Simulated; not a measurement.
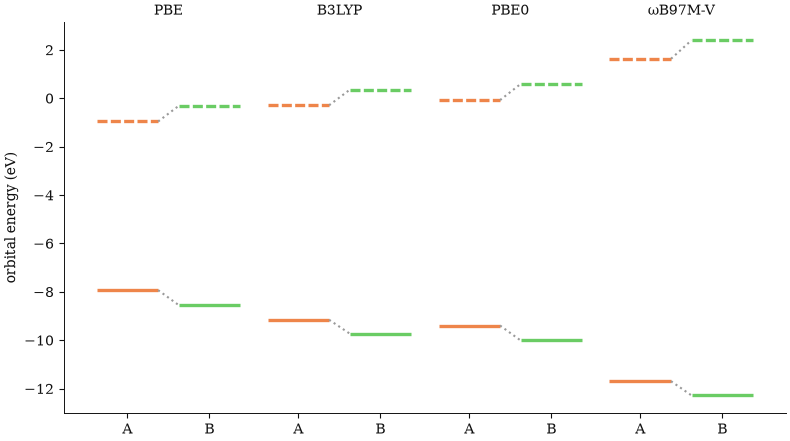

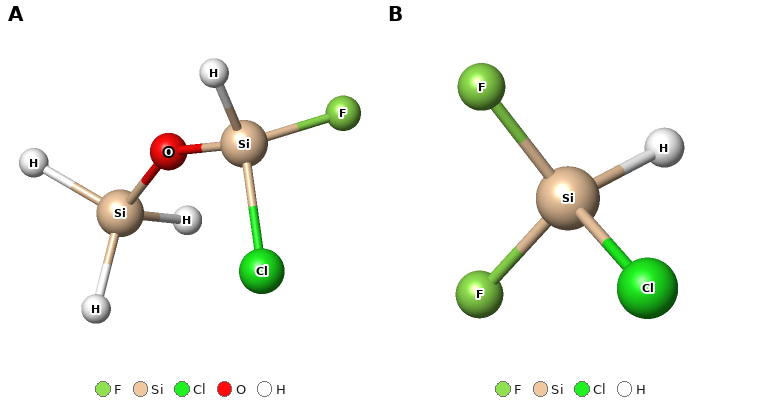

One change: A, Si₂H₄OClF (SMILES F[Si@H](Cl)O[SiH3]), becomes B, SiHClF₂ (SMILES F[SiH](F)Cl). SiH₃O (bound through O) on Si is replaced by F. HOMO (solid) and LUMO (dashed) computed in def2-TZVPP at PBE0-D4/def2-TZVP geometries, both minima by their frequencies, gas phase. Empty levels above zero depend strongly on the basis.

Question: What does the change do to HOMO and LUMO?

Answer: PBE: the HOMO falls by 0.62 eV, the LUMO rises by 0.65 eV, and the separation goes from 6.97 to 8.23 eV. B3LYP: the HOMO falls by 0.57 eV, the LUMO rises by 0.64 eV, and the separation goes from 8.87 to 10.07 eV. PBE0: the HOMO falls by 0.62 eV, the LUMO rises by 0.67 eV, and the separation goes from 9.32 to 10.60 eV. ωB97M-V: the HOMO falls by 0.59 eV, the LUMO rises by 0.77 eV, and the separation goes from 13.32 to 14.68 eV.

Question: Do the functionals agree on the effect?

Answer: They agree on the direction for both levels; the HOMO shift lies between −0.62 and −0.57 eV and the LUMO shift between 0.64 and 0.77 eV, while the separations themselves differ by up to 6.5 eV between functionals.

Note: one conformer of each flexible molecule.
